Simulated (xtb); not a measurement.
**Geometry relaxation, with input and output: CH5GeO (part 1 of 3)**

- system: CH5GeO, multiplicity 2, SMILES [CH3][GeH][OH]
- method: GFN2-xTB, ALPB solvent thf (xtb 6.7.1 later snapshot)

The geometry comes from this level: PBE0-D4/def2-TZVP.

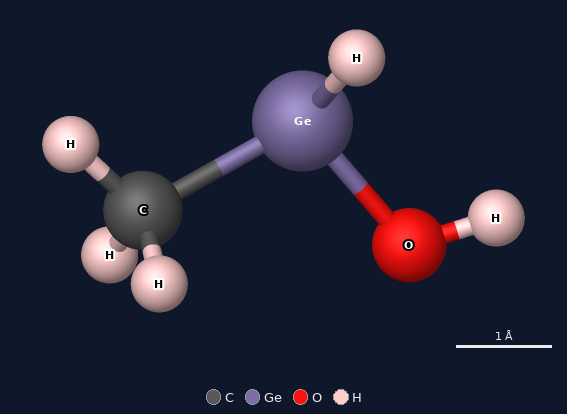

Figure 1. The input geometry (ball-and-stick view, seen at a tilt). Sticks mark near contacts. Bond lengths as drawn: C–Ge 1.95 Å, C–H 1.09 Å, Ge–H 1.56 Å, Ge–O 1.79 Å and H–O 0.96 Å.

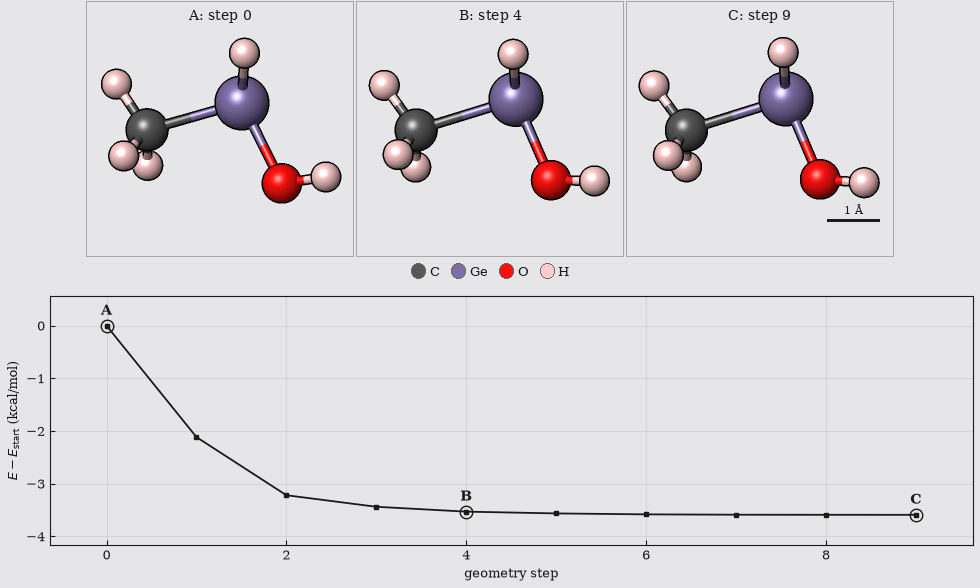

Figure 2. Frames of the relaxation (ball-and-stick view, seen at a tilt) above the curves, on which the letters mark them (steps are counted from 0).

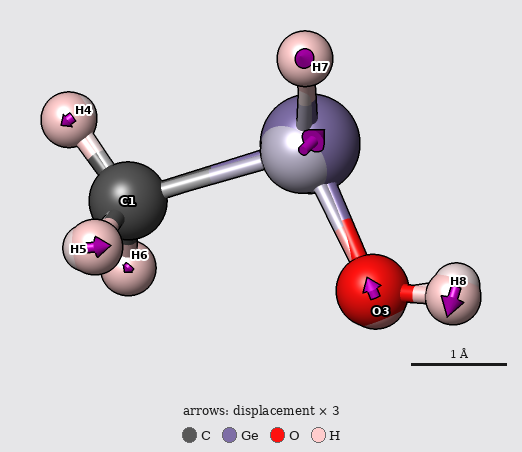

Figure 3. Start (faint) and end (solid) with the displacements as pink arrows, magnified 3 times (ball-and-stick view, seen at a tilt). The two geometries are laid on each other by the best rigid fit. After 9 geometry steps the energy has fallen by 3.59 kcal/mol. Ge2 moves most after the best rigid fit: 0.15 Å. By element the largest moves are Ge 0.15 Å, H 0.12 Å, O 0.08 Å, C 0.03 Å. Among the contacts that change: Ge2–H7 1.564 → 1.677 Å, C1–Ge2 1.954 → 2.045 Å, Ge2–O3 1.792 → 1.780 Å, C1–H4 1.090 → 1.084 Å. Among the angles that change: Ge2–O3–H8 112.7° → 122.4°, O3–Ge2–H7 107.9° → 101.5°, C1–Ge2–H7 112.3° → 106.5°. (Atoms are counted from 1 in the order of the input.)

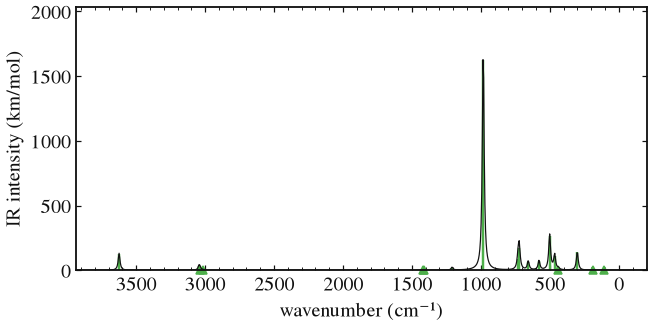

Figure 4. Harmonic infrared spectrum, unscaled: sticks (degenerate modes added up, dark ones marked on the axis) with a Lorentzian envelope of 16 cm⁻¹ full width, scaled to the tallest stick. 18 modes from 109 to 3624 cm⁻¹, none imaginary. The strongest line is at 983 cm⁻¹ (1627 km/mol).

The input that produced these results follows, with the program's output.

**The input (geom.xyz)**
```
8
start
C     -0.66970     0.83740    -0.54280
Ge     0.88220    -0.27890    -0.13900
O      0.16010    -1.76890     0.54640
H     -0.34980     1.80770    -0.92350
H     -1.24760     0.97830     0.37330
H     -1.29600     0.34730    -1.28770
H      1.80210     0.35770     0.95400
H      0.81090    -2.33790     0.96360
```

Run as:
```bash
xtb geom.xyz --alpb thf --ohess tight -u 1 --gfn 2 > xtb.out 2> xtb.err
```

**The program's output**
```
* xtb version 6.7.1
   ID    Z sym.   atoms
    1    6 C      1
    2   32 Ge     2
    3    8 O      3
    4    1 H      4-8

           -------------------------------------------------
          |                Calculation Setup                |
           -------------------------------------------------

          program call               : xtb geom.xyz --alpb thf --ohess tight -u 1 --gfn 2
          coordinate file            : geom.xyz
          omp threads                :                     1

           -------------------------------------------------
          |                 G F N 2 - x T B                 |
           -------------------------------------------------

      * Hamiltonian:
        H0-scaling (s, p, d)           1.850000    2.230000    2.230000
        zeta-weighting                 0.500000
      * Dispersion:
        s8                             2.700000
        a1                             0.520000
        a2                             5.000000
        s9                             5.000000
      * Repulsion:
        kExp                           1.500000    1.000000
        rExp                           1.000000
      * Coulomb:
        alpha                          2.000000
        third order                    shell-resolved
        anisotropic                    true
        a3                             3.000000
        a5                             4.000000
        cn-shift                       1.200000
        cn-exp                         4.000000
        max-rad                        5.000000

      * Solvation model:               ALPB
        Solvent                        thf
        Parameter file                 internal GFN2-xTB/ALPB
        Dielectric constant                7.6000E+00
        Reference state                gsolv [1 M gas/solution]
        Free energy shift                  5.3248E-03 Eh       3.3414E+00 kcal/mol
        Temperature                        2.9815E+02 K
        Density                            8.8300E-01 kg/L
        Solvent mass                       7.2106E+01 g/mol
        Interaction kernel             P16
        Born radius scaling (c1)           1.7311E+00
        Born radii integrator          GBOBC
        Born offset                        0.0000E+00 a0       0.0000E+00 AA
        H-bond correction              true
        Ion screening                  false
        Surface tension                    1.0000E-05 Eh       1.5569E+01 dyn/cm
        Grid points                               230 per atom

          ...................................................
          :                      SETUP                      :
          :.................................................:
          :  # basis functions                  23          :
          :  # atomic orbitals                  22          :
          :  # shells                           12          :
          :  # electrons                        19          :
          :  max. iterations                   250          :
          :  Hamiltonian                  GFN2-xTB          :
          :  restarted?                      false          :
          :  GBSA solvation                   true          :
          :  PC potential                    false          :
          :  electronic temp.          300.0000000     K    :
          :  accuracy                    1.0000000          :
          :  -> integral cutoff          0.2500000E+02      :
          :  -> integral neglect         0.1000000E-07      :
          :  -> SCF convergence          0.1000000E-05 Eh   :
          :  -> wf. convergence          0.1000000E-03 e    :
          :  Broyden damping             0.4000000          :
          :  net charge                          0          :
          :  unpaired electrons                  1          :
          ...................................................

 iter      E             dE          RMSdq      gap      omega  full diag
   1    -10.4814554 -0.104815E+02  0.742E+00    5.59       0.0  T
   2    -10.5067453 -0.252899E-01  0.951E+00    6.54       1.0  T
   3    -10.7345656 -0.227820E+00  0.377E+00    6.29       1.0  T
   4    -10.7430047 -0.843909E-02  0.123E+00    6.16       1.0  T
   5    -10.7482533 -0.524866E-02  0.384E-01    6.23       1.0  T
   6    -10.7483490 -0.956377E-04  0.157E-01    6.22       1.0  T
   7    -10.7483541 -0.514078E-05  0.280E-02    6.21       1.3  T
   8    -10.7483548 -0.655753E-06  0.102E-02    6.22       3.5  T
   9    -10.7483547  0.144764E-07  0.603E-03    6.22       5.9  T
  10    -10.7483548 -0.435471E-07  0.105E-03    6.22      33.6  T
  11    -10.7483548 -0.219448E-09  0.380E-04    6.22      93.1  T
  12    -10.7483548 -0.726050E-10  0.352E-05    6.22    1004.4  T

   *** convergence criteria satisfied after 12 iterations ***

         #    Occupation            Energy/Eh            Energy/eV
      -------------------------------------------------------------
         1        2.0000           -0.6691684             -18.2090
       ...           ...                  ...                  ...
         4        2.0000           -0.5299583             -14.4209
         5        2.0000           -0.4747447             -12.9185
         6        2.0000           -0.4736654             -12.8891
         7        2.0000           -0.4575007             -12.4492
         8        2.0000           -0.4515405             -12.2870
         9        2.0000           -0.4168333             -11.3426
        10        1.0000           -0.3167550              -8.6193 (HOMO)
        11                         -0.0883197              -2.4033 (LUMO)
        12                         -0.0747215              -2.0333
        13                         -0.0440282              -1.1981
        14                          0.0812140               2.2099
        15                          0.0933206               2.5394
       ...                                ...                  ...
        22                          1.0165329              27.6613
      -------------------------------------------------------------
                  HL-Gap            0.2284353 Eh            6.2160 eV
             Fermi-level           -0.2846658 Eh           -7.7461 eV

 SCC (total)                   0 d,  0 h,  0 min,  0.003 sec
 SCC setup                      ...        0 min,  0.000 sec (  5.683%)
 Dispersion                     ...        0 min,  0.000 sec (  0.906%)
 classical contributions        ...        0 min,  0.000 sec (  0.214%)
 integral evaluation            ...        0 min,  0.000 sec ( 11.281%)
 iterations                     ...        0 min,  0.002 sec ( 59.248%)
 molecular gradient             ...        0 min,  0.001 sec ( 19.879%)
 printout                       ...        0 min,  0.000 sec (  2.411%)

         :::::::::::::::::::::::::::::::::::::::::::::::::::::
         ::                     SUMMARY                     ::
         :::::::::::::::::::::::::::::::::::::::::::::::::::::
         :: total energy             -10.667080575958 Eh    ::
         :: w/o Gsasa/hb/shift       -10.656303525604 Eh    ::
         :: gradient norm              0.039481999881 Eh/a0 ::
         :: HOMO-LUMO gap              6.216040667297 eV    ::
         ::.................................................::
         :: SCC energy               -10.748353799172 Eh    ::
         :: -> isotropic ES            0.026030172956 Eh    ::
         :: -> anisotropic ES          0.000041906071 Eh    ::
         :: -> anisotropic XC          0.003022160424 Eh    ::
         :: -> dispersion             -0.003238300226 Eh    ::
         :: -> Gsolv                  -0.012714356458 Eh    ::
         ::    -> Gelec               -0.001937306105 Eh    ::
         ::    -> Gsasa               -0.010232885231 Eh    ::
         ::    -> Ghb                 -0.005868980567 Eh    ::
         ::    -> Gshift               0.005324815444 Eh    ::
         :: repulsion energy           0.081273223214 Eh    ::
         :: add. restraining           0.000000000000 Eh    ::
         :: total charge               0.000000000000 e     ::
         :::::::::::::::::::::::::::::::::::::::::::::::::::::

      -----------------------------------------------------------
     |                   =====================                   |
     |                        A N C O P T                        |
     |                   =====================                   |
     |               Approximate Normal Coordinate               |
     |                Rational Function Optimizer                |
      -----------------------------------------------------------

          ...................................................
          :                      SETUP                      :
          :.................................................:
          :   optimization level             tight          :
          :   max. optcycles                   200          :
          :   ANC micro-cycles                  20          :
          :   degrees of freedom                18          :
          :.................................................:
          :   RF solver                   davidson          :
          :   write xtbopt.log                true          :
          :   linear?                        false          :
          :   energy convergence         0.1000000E-05 Eh   :
          :   grad. convergence          0.8000000E-03 Eh/α :
          :   maximum RF displ.          1.0000000          :
          :   Hlow (freq-cutoff)         0.1000000E-01      :
          :   Hmax (freq-cutoff)         5.0000000          :
          :   S6 in model hess.         20.0000000          :
          ...................................................

generating ANC from exact Hessian ...
Using Lindh-Hessian (1995)
 Shifting diagonal of input Hessian by    6.6611330856668457E-003
 Lowest  eigenvalues of input Hessian
    0.000000    0.000000    0.000000    0.000000    0.000000    0.000000
    0.010000    0.013220    0.013871    0.015822    0.024540    0.035406
    0.037576    0.080005    0.124459    0.125366    0.151955    0.274600
 Highest eigenvalues
    0.387469    0.788936    0.838636    1.073207    1.081617    1.335042

........................................................................
.............................. CYCLE    1 ..............................
........................................................................

 iter      E             dE          RMSdq      gap      omega  full diag
   1    -10.7483548 -0.107484E+02  0.163E-05    6.22       0.0  T
   2    -10.7483548 -0.870415E-13  0.103E-05    6.22    3421.3  T
   3    -10.7483548 -0.540012E-12  0.638E-06    6.22    5540.4  T
     SCC iter.                  ...        0 min,  0.001 sec
     gradient                   ...        0 min,  0.001 sec
 * total energy  :   -10.6670806 Eh     change       -0.1243450E-11 Eh
   gradient norm :     0.0394818 Eh/α   predicted     0.0000000E+00 (-100.00%)
   displ. norm   :     0.4477292 α      lambda       -0.1122232E-01
   maximum displ.:     0.2530690 α      in ANC's #2, #5, #8, ...

........................................................................
.............................. CYCLE    2 ..............................
........................................................................

 iter      E             dE          RMSdq      gap      omega  full diag
   1    -10.7473914 -0.107474E+02  0.203E+00    6.03       0.0  T
   2    -10.7475137 -0.122341E-03  0.118E+00    5.99       1.0  T
   3    -10.7468226  0.691091E-03  0.466E-01    6.06       1.0  T
   4    -10.7475843 -0.761647E-03  0.820E-02    6.00       1.0  T
   5    -10.7476060 -0.217514E-04  0.322E-02    6.01       1.1  T
   6    -10.7476065 -0.485447E-06  0.118E-02    6.00       3.0  T
   7    -10.7476066 -0.838982E-07  0.157E-03    6.00      22.5  T
   8    -10.7476066  0.305273E-08  0.169E-03    6.00      20.9  T
   9    -10.7476066 -0.440672E-08  0.414E-04    6.00      85.4  T
  10    -10.7476066 -0.259183E-09  0.345E-05    6.00    1023.6  T
     SCC iter.                  ...        0 min,  0.001 sec
     gradient                   ...        0 min,  0.001 sec
 * total energy  :   -10.6704494 Eh     change       -0.3368802E-02 Eh
   gradient norm :     0.0225056 Eh/α   predicted    -0.6735984E-02 (  99.95%)
   displ. norm   :     0.1954169 α      lambda       -0.2909110E-02
   maximum displ.:     0.1616319 α      in ANC's #7, #4, #2, ...
```

Timing: the xtb run behind this (8 atoms in its input) took 0.14 s (wall time) on one thread of Arm Neoverse V1. The host was shared with other jobs.
